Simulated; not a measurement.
# CH₂OSSi with the probe H2: a probe moved round a molecule

Aim: map the energy of CH₂OSSi (SMILES OC=[Si]=S) with the probe H2 over two coordinates, and find its wells, ridges and stiffness.

Computed with an electronic-structure code. Level: RKS PBE-D4/def2-SVPD.

## Step 1: Where the work starts

SMILES `OC=[Si]=S`, 6 atoms, charge 0, spin multiplicity 1.

Atoms are counted from 1 here; the program's logs count them from 0.

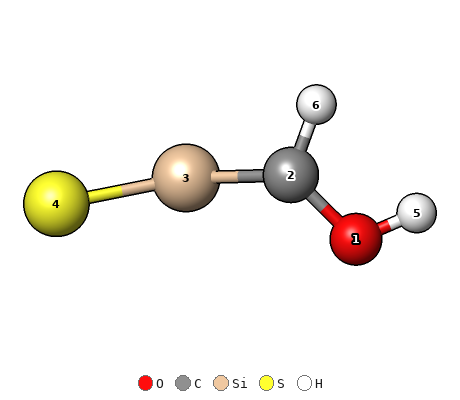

Start geometry, drawn with oxygen red, carbon grey, silicon light orange, sulfur yellow, hydrogen white; atoms are numbered from 1 in the order of the file.

Geometry (Å):

```xyz
6
CH2OSSi
O     1.3092    0.7354    0.0497
C     0.1975    0.0491    0.3931
Si   -1.1011   -0.4353   -0.8195
S    -1.6680   -2.1325   -1.6774
H     1.4957    1.4655    0.6700
H    -0.2333    0.3177    1.3840
```

This geometry comes from a loose relaxation at PBE in a small basis, which is not shown.

## Step 2: The minimum at this level

Input file input.yaml:

```yaml
crystal:
  periodic: [false, false, false]
  atoms:
    - { symbol: O, position_ang: [1.309177, 0.735384, 0.0497] }
    - { symbol: C, position_ang: [0.197535, 0.049126, 0.393124] }
    - { symbol: Si, position_ang: [-1.101104, -0.435321, -0.819544] }
    - { symbol: S, position_ang: [-1.667967, -2.132474, -1.677354] }
    - { symbol: H, position_ang: [1.495658, 1.465542, 0.670042] }
    - { symbol: H, position_ang: [-0.233308, 0.317743, 1.384042] }
basis:
  gaussian: { orbitals: def2-SVPD }
hamiltonian:
  xc: pbe
  dispersion: d4
output:
  forces: true
relax:
  f_tol: 0.003
  max_steps: 120
```

The run is started by

```console
> dft run input.yaml --threads 1 --pin off --max-ram 2560MiB --backend cpu --events-out ev --progress --plain --runs-dir out
```

The log of the run:

```text
Warning: RAYON_NUM_THREADS=1 ignored (pool sized by the plan → 1); use --threads N
The last accepted step is kept in <dir> (removed where the run ends without a failure and the disk answers)
Engine: dft, aarch64-unknown-linux-gnu
Functional definition: PBE
  parameter kappa = 0.804
  parameter beta = 0.06672455060314922
  exchange = pbe_x(kappa = kappa, mu = beta*pi^2/3)
  correlation = pbe_c(beta = beta)
980 factors; their error is unknown
mean field evaluation 1: about -21796.4202 eV, gradient 6.6e1 eV
mean field evaluation 2: about -21649.2085 eV, gradient 2.1e2 eV
mean field evaluation 4: about -21803.3571 eV, gradient 3.8e1 eV
mean field evaluation 8: about -21808.0507 eV, gradient 6.1e-1 eV
mean field evaluation 16: about -21808.0148 eV, gradient 2.9e-4 eV
mean field -21808.01482726 eV, -801.4297628983 hartree, gradient 3.3e-5 eV, S^2 0.000000; 0 other end points of the search recorded, 0 dependent functions left out
the calculation of the forces begins
reference -21808.01487491 eV, -801.4297646497 hartree; 23, 23 occupied and 87, 87 virtual orbitals, 980 factors
relax step   1: F+E_penalty+E_count = -21808.15286895 eV  Δ(F+E_penalty+E_count) = +0.000e0 eV  max|allowed force component| = 6.077e-3 eV/Å  Δτ_max = 0.0000 Å  (31 SCF iters, accepted)
these checks for a lower state are left out or cut short: starts, cluster_reference, orbital_swaps, neighbouring_geometries, increment
980 factors; their error is unknown
mean field -21808.01483543 eV, -801.4297631988 hartree, gradient 8.7e-5 eV, S^2 0.000000; 0 other end points of the search recorded, 0 dependent functions left out
the calculation of the forces begins
reference -21808.01488309 eV, -801.4297649503 hartree; 23, 23 occupied and 87, 87 virtual orbitals, 980 factors
relax step   2: F+E_penalty+E_count = -21808.15287515 eV  Δ(F+E_penalty+E_count) = -6.201e-6 eV  max|allowed force component| = 3.409e-3 eV/Å  Δτ_max = 0.0007 Å  (22 SCF iters, accepted)
these checks for a lower state are left out or cut short: starts, cluster_reference, orbital_swaps, neighbouring_geometries, increment
980 factors; their error is unknown
mean field -21808.01485996 eV, -801.4297641001 hartree, gradient 1.9e-5 eV, S^2 0.000000; 0 other end points of the search recorded, 0 dependent functions left out
the calculation of the forces begins
reference -21808.01490763 eV, -801.4297658518 hartree; 23, 23 occupied and 87, 87 virtual orbitals, 980 factors
relax step   3: F+E_penalty+E_count = -21808.15288109 eV  Δ(F+E_penalty+E_count) = -5.944e-6 eV  max|allowed force component| = 2.670e-3 eV/Å  Δτ_max = 0.0023 Å  (36 SCF iters, accepted)
980 factors; their error is unknown
mean field evaluation 32: about -21808.0149 eV, gradient 2.0e-5 eV
mean field -21808.01485996 eV, -801.4297641001 hartree, gradient 2.0e-5 eV, S^2 0.000000; 1 other end points of the search recorded, 0 dependent functions left out
the calculation of the forces begins
reference -21808.01490763 eV, -801.4297658518 hartree; 23, 23 occupied and 87, 87 virtual orbitals, 980 factors
Total energy: -21808.15292876 eV, -801.4348380350 hartree
Atom 0 at     1.310702     0.736287     0.050514 Å, force    -0.001424     0.002082     0.002670 eV/Å
Atom 1 at     0.198925     0.048913     0.391762 Å, force     0.000073    -0.000659    -0.001776 eV/Å
Atom 2 at    -1.100029    -0.435487    -0.820373 Å, force     0.001167    -0.001154     0.000288 eV/Å
Atom 3 at    -1.670305    -2.132838    -1.675900 Å, force     0.000650     0.002175     0.001420 eV/Å
Atom 4 at     1.494485     1.466640     0.671737 Å, force    -0.000538    -0.002611    -0.001978 eV/Å
Atom 5 at    -0.233788     0.316485     1.382270 Å, force     0.000072     0.000167    -0.000625 eV/Å
Dipole moment:     0.367005     0.728688     0.609772 e Å
```

It took 11 s on 1 thread of Arm Neoverse V2, shared host; peak memory 0.15 GiB.

Along the way:

| step | energy from step 1 (eV) | largest force component (eV/Å) |
| --- | --- | --- |
| 1 | 0.0000 | 0.0061 |
| 2 | 0.0000 | 0.0034 |
| 3 | 0.0000 | 0.0027 |

Distances of close pairs at the start and the end, largest changes first:

| bond | before (Å) | after (Å) | change (Å) |
| --- | --- | --- | --- |
| O1–H5 | 0.976 | 0.976 | +0.000 |
| Si3–S4 | 1.984 | 1.984 | +0.000 |
| C2–Si3 | 1.842 | 1.842 | -0.000 |
| O1–C2 | 1.351 | 1.351 | +0.000 |
| C2–H6 | 1.113 | 1.114 | +0.000 |

## Step 3: Reference run: H₂, relaxed

Input file input.yaml:

```yaml
crystal:
  periodic: [false, false, false]
  atoms:
    - { symbol: H, position_ang: [0.0, 0.0, -0.02378] }
    - { symbol: H, position_ang: [0.0, 0.0, 0.74378] }
basis:
  gaussian: { orbitals: def2-SVPD }
hamiltonian:
  xc: pbe
  dispersion: d4
output:
  forces: true
relax:
  f_tol: 0.003
  max_steps: 120
```

The run is started by

```console
> dft run input.yaml --threads 1 --pin off --max-ram 2560MiB --backend cpu --events-out ev --progress --plain --runs-dir out
```

The log of the run:

```text
Warning: RAYON_NUM_THREADS=1 ignored (pool sized by the plan → 1); use --threads N
The last accepted step is kept in <dir> (removed where the run ends without a failure and the disk answers)
Engine: dft, aarch64-unknown-linux-gnu
Functional definition: PBE
  parameter kappa = 0.804
  parameter beta = 0.06672455060314922
  exchange = pbe_x(kappa = kappa, mu = beta*pi^2/3)
  correlation = pbe_c(beta = beta)
128 factors; their error is unknown
mean field evaluation 1: about -31.3466 eV, gradient 7.3e0 eV
mean field evaluation 2: about -31.5605 eV, gradient 2.3e0 eV
mean field evaluation 4: about -31.5845 eV, gradient 1.3e-2 eV
mean field evaluation 8: about -31.5826 eV, gradient 7.4e-6 eV
mean field -31.58257058 eV, -1.1606380614 hartree, gradient 7.4e-6 eV, S^2 0.000000; 0 other end points of the search recorded, 0 dependent functions left out
the calculation of the forces begins
reference -31.58258486 eV, -1.1606385863 hartree; 1, 1 occupied and 15, 15 virtual orbitals, 128 factors
relax step   1: F+E_penalty+E_count = -31.58460386 eV  Δ(F+E_penalty+E_count) = +0.000e0 eV  max|allowed force component| = 3.363e-3 eV/Å  Δτ_max = 0.0000 Å  (16 SCF iters, accepted)
these checks for a lower state are left out or cut short: starts, cluster_reference, orbital_swaps, neighbouring_geometries, increment
128 factors; their error is unknown
mean field -31.58257065 eV, -1.1606380638 hartree, gradient 1.5e-6 eV, S^2 0.000000; 0 other end points of the search recorded, 0 dependent functions left out
the calculation of the forces begins
reference -31.58258493 eV, -1.1606385888 hartree; 1, 1 occupied and 15, 15 virtual orbitals, 128 factors
relax step   2: F+E_penalty+E_count = -31.58460402 eV  Δ(F+E_penalty+E_count) = -1.669e-7 eV  max|allowed force component| = 8.107e-5 eV/Å  Δτ_max = 0.0001 Å  (11 SCF iters, accepted)
128 factors; their error is unknown
mean field evaluation 16: about -31.5844 eV, gradient 3.2e-2 eV
mean field -31.58257065 eV, -1.1606380638 hartree, gradient 1.2e-6 eV, S^2 0.000000; 1 other end points of the search recorded, 0 dependent functions left out
the calculation of the forces begins
reference -31.58258493 eV, -1.1606385888 hartree; 1, 1 occupied and 15, 15 virtual orbitals, 128 factors
Total energy: -31.58461831 eV, -1.1607133140 hartree
Atom 0 at    -0.000000    -0.000000    -0.023831 Å, force    -0.000000     0.000000     0.000081 eV/Å
Atom 1 at     0.000000     0.000000     0.743831 Å, force    -0.000000     0.000000    -0.000081 eV/Å
Dipole moment:     0.000000     0.000000     0.000000 e Å
```

It took 0.17 s on 1 thread of Arm Neoverse V2, shared host; peak memory 0.066 GiB.

Relaxation path:

| step | energy from step 1 (eV) | largest force component (eV/Å) |
| --- | --- | --- |
| 1 | 0.0000 | 0.0034 |
| 2 | 0.0000 | 0.0001 |

The bond:

```
 bond  before (Å)  after (Å)  change (Å)
H1–H2       0.768      0.768      +0.000
```

## Step 4: The grid

The probe is moved over a plane parallel to the molecule's main plane, 2.45 Å above it (x and y are the axes of that plane, centred on the molecule).

- x of the probe's H atom: 23 values from −4.29 to 4.29 Å
- y of the probe's H atom: 15 values from −2.73 to 2.73 Å

Nothing else is relaxed (molecule and probe rigid, the probe upright with H nearest the plane). Energies count from molecule and probe far apart, each relaxed in its own basis (no counterpoise correction). Points are written as (first, second).

The probe H2 moves over a plane: parallel to the molecule's main plane, 2.45 Å above it. The molecule is turned into the frame of its main axes, as the inputs below show.

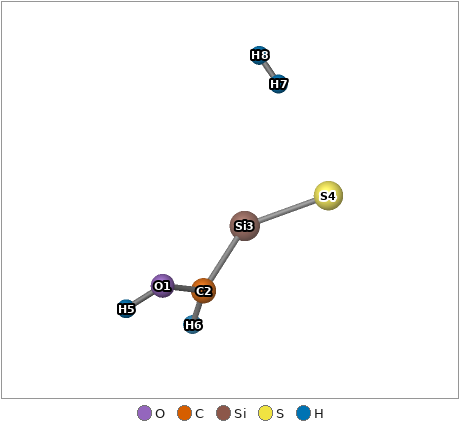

The geometry at (2.34 Å, −1.95 Å).

Below, 3 of the grid's runs; all are launched alike.

## Step 5: The run at (−1.17 Å, −0.78 Å)

Input file input.yaml:

```yaml
crystal:
  periodic: [false, false, false]
  atoms:
    - { symbol: O, position_ang: [-2.04086, -0.41358, 0.150739] }
    - { symbol: C, position_ang: [-1.039872, 0.324636, -0.376561] }
    - { symbol: Si, position_ang: [0.648227, 0.405112, 0.354906] }
    - { symbol: S, position_ang: [2.432506, -0.316168, -0.129084] }
    - { symbol: H, position_ang: [-2.879738, 0.084063, 0.192501] }
    - { symbol: H, position_ang: [-1.353766, 1.301234, -0.809769] }
    - { symbol: H, position_ang: [-1.17, -0.78, 2.45] }
    - { symbol: H, position_ang: [-1.17, -0.78, 3.217662] }
basis:
  gaussian: { orbitals: def2-SVPD }
hamiltonian:
  xc: pbe
  dispersion: d4
output:
  forces: true
```

The run is started by

```console
> dft run input.yaml --threads 1 --pin off --max-ram 2560MiB --backend cpu --events-out ev --progress --plain --runs-dir out
```

The log of the run:

```text
Warning: RAYON_NUM_THREADS=1 ignored (pool sized by the plan → 1); use --threads N
Engine: dft, aarch64-unknown-linux-gnu
Functional definition: PBE
  parameter kappa = 0.804
  parameter beta = 0.06672455060314922
  exchange = pbe_x(kappa = kappa, mu = beta*pi^2/3)
  correlation = pbe_c(beta = beta)
1108 factors; their error is unknown
mean field evaluation 1: about -21828.0250 eV, gradient 6.6e1 eV
mean field evaluation 2: about -21683.5237 eV, gradient 2.1e2 eV
mean field evaluation 4: about -21834.9510 eV, gradient 3.8e1 eV
mean field evaluation 8: about -21839.6685 eV, gradient 6.0e-1 eV
mean field evaluation 16: about -21839.6309 eV, gradient 2.5e-4 eV
mean field -21839.63088692 eV, -802.5916316607 hartree, gradient 2.9e-5 eV, S^2 0.000000; 0 other end points of the search recorded, 0 dependent functions left out
the calculation of the forces begins
reference -21839.63093756 eV, -802.5916335218 hartree; 24, 24 occupied and 102, 102 virtual orbitals, 1108 factors
Total energy: -21839.79734123 eV, -802.5977487440 hartree
Atom 0 at    -2.040860    -0.413580     0.150739 Å, force    -0.025544    -0.020073     0.006617 eV/Å
Atom 1 at    -1.039872     0.324636    -0.376561 Å, force     0.057536     0.025648    -0.047916 eV/Å
Atom 2 at     0.648227     0.405112     0.354906 Å, force    -0.012813    -0.015501    -0.003840 eV/Å
Atom 3 at     2.432506    -0.316168    -0.129084 Å, force    -0.013712     0.013128     0.006270 eV/Å
Atom 4 at    -2.879738     0.084063     0.192501 Å, force    -0.005301     0.003961     0.008636 eV/Å
Atom 5 at    -1.353766     1.301234    -0.809769 Å, force     0.002577    -0.001508     0.008993 eV/Å
Atom 6 at    -1.170000    -0.780000     2.450000 Å, force    -0.035712    -0.013191    -0.027530 eV/Å
Atom 7 at    -1.170000    -0.780000     3.217662 Å, force     0.032969     0.007535     0.048771 eV/Å
Dipole moment:    -0.954465     0.354956     0.030870 e Å
```

Wall time 3.7 s (1 thread of Arm Neoverse V2, shared host); peak memory 0.14 GiB.

On the map this point reads −60 meV.

## Step 6: Point (2.34 Å, −1.95 Å)

input.yaml: that of step 5 with these lines changed.

```diff
@@ -9,4 +9,4 @@
     - { symbol: H, position_ang: [-1.353766, 1.301234, -0.809769] }
-    - { symbol: H, position_ang: [-1.17, -0.78, 2.45] }
-    - { symbol: H, position_ang: [-1.17, -0.78, 3.217662] }
+    - { symbol: H, position_ang: [2.34, -1.95, 2.45] }
+    - { symbol: H, position_ang: [2.34, -1.95, 3.217662] }
 basis:
```

The run is started by

```console
> dft run input.yaml --threads 1 --pin off --max-ram 2560MiB --backend cpu --events-out ev --progress --plain --runs-dir out
```

The log of the run:

```text
Warning: RAYON_NUM_THREADS=1 ignored (pool sized by the plan → 1); use --threads N
Engine: dft, aarch64-unknown-linux-gnu
Functional definition: PBE
  parameter kappa = 0.804
  parameter beta = 0.06672455060314922
  exchange = pbe_x(kappa = kappa, mu = beta*pi^2/3)
  correlation = pbe_c(beta = beta)
1108 factors; their error is unknown
mean field evaluation 1: about -21827.8277 eV, gradient 6.7e1 eV
mean field evaluation 2: about -21680.6265 eV, gradient 2.1e2 eV
mean field evaluation 4: about -21834.9806 eV, gradient 3.8e1 eV
mean field evaluation 8: about -21839.6522 eV, gradient 6.0e-1 eV
mean field evaluation 16: about -21839.6125 eV, gradient 2.8e-4 eV
mean field -21839.61252254 eV, -802.5909567824 hartree, gradient 3.1e-5 eV, S^2 0.000000; 0 other end points of the search recorded, 0 dependent functions left out
the calculation of the forces begins
reference -21839.61257708 eV, -802.5909587866 hartree; 24, 24 occupied and 102, 102 virtual orbitals, 1108 factors
Total energy: -21839.77170505 eV, -802.5968066317 hartree
Atom 0 at    -2.040860    -0.413580     0.150739 Å, force     0.006165     0.006295    -0.004845 eV/Å
Atom 1 at    -1.039872     0.324636    -0.376561 Å, force    -0.000367    -0.004032     0.003994 eV/Å
Atom 2 at     0.648227     0.405112     0.354906 Å, force    -0.008465     0.002361     0.000729 eV/Å
Atom 3 at     2.432506    -0.316168    -0.129084 Å, force    -0.002959     0.003652    -0.030361 eV/Å
Atom 4 at    -2.879738     0.084063     0.192501 Å, force     0.002522    -0.002054    -0.000864 eV/Å
Atom 5 at    -1.353766     1.301234    -0.809769 Å, force     0.000698     0.000500     0.001750 eV/Å
Atom 6 at     2.340000    -1.950000     2.450000 Å, force     0.005702     0.029589    -0.017646 eV/Å
Atom 7 at     2.340000    -1.950000     3.217662 Å, force    -0.003297    -0.036311     0.047241 eV/Å
Dipole moment:    -0.957731     0.370355     0.002924 e Å
```

Run time: 3.4 s. Hardware: 1 thread of Arm Neoverse V2, shared host; peak memory 0.14 GiB.

That is −34 meV from the zero.

## Step 7: Grid point (−1.17 Å, −2.34 Å)

input.yaml: that of step 6 with these lines changed.

```diff
@@ -9,4 +9,4 @@
     - { symbol: H, position_ang: [-1.353766, 1.301234, -0.809769] }
-    - { symbol: H, position_ang: [2.34, -1.95, 2.45] }
-    - { symbol: H, position_ang: [2.34, -1.95, 3.217662] }
+    - { symbol: H, position_ang: [-1.17, -2.34, 2.45] }
+    - { symbol: H, position_ang: [-1.17, -2.34, 3.217662] }
 basis:
```

The run is started by

```console
> dft run input.yaml --threads 1 --pin off --max-ram 2560MiB --backend cpu --events-out ev --progress --plain --runs-dir out
```

The log of the run:

```text
Warning: RAYON_NUM_THREADS=1 ignored (pool sized by the plan → 1); use --threads N
Engine: dft, aarch64-unknown-linux-gnu
Functional definition: PBE
  parameter kappa = 0.804
  parameter beta = 0.06672455060314922
  exchange = pbe_x(kappa = kappa, mu = beta*pi^2/3)
  correlation = pbe_c(beta = beta)
1108 factors; their error is unknown
mean field evaluation 1: about -21827.8298 eV, gradient 6.7e1 eV
mean field evaluation 2: about -21681.3830 eV, gradient 2.1e2 eV
mean field evaluation 4: about -21834.8664 eV, gradient 3.9e1 eV
mean field evaluation 8: about -21839.6596 eV, gradient 6.2e-1 eV
mean field evaluation 16: about -21839.6226 eV, gradient 2.4e-4 eV
mean field -21839.62263411 eV, -802.5913283756 hartree, gradient 2.8e-5 eV, S^2 0.000000; 0 other end points of the search recorded, 0 dependent functions left out
the calculation of the forces begins
reference -21839.62268627 eV, -802.5913302924 hartree; 24, 24 occupied and 102, 102 virtual orbitals, 1108 factors
Total energy: -21839.77702504 eV, -802.5970021377 hartree
Atom 0 at    -2.040860    -0.413580     0.150739 Å, force    -0.005329    -0.008756     0.008296 eV/Å
Atom 1 at    -1.039872     0.324636    -0.376561 Å, force     0.013020     0.002536    -0.003693 eV/Å
Atom 2 at     0.648227     0.405112     0.354906 Å, force    -0.004833    -0.011015     0.008996 eV/Å
Atom 3 at     2.432506    -0.316168    -0.129084 Å, force    -0.005771     0.002174     0.000718 eV/Å
Atom 4 at    -2.879738     0.084063     0.192501 Å, force     0.002636    -0.005663     0.006066 eV/Å
Atom 5 at    -1.353766     1.301234    -0.809769 Å, force    -0.000027    -0.001820     0.002998 eV/Å
Atom 6 at    -1.170000    -2.340000     2.450000 Å, force    -0.007153     0.011136    -0.031417 eV/Å
Atom 7 at    -1.170000    -2.340000     3.217662 Å, force     0.007456     0.011408     0.008035 eV/Å
Dipole moment:    -0.952410     0.355325     0.019447 e Å
```

Wall time 3.5 s (1 thread of Arm Neoverse V2, shared host); peak memory 0.14 GiB.

That is −39 meV from the zero.

(Continued in part 2 of 2.)
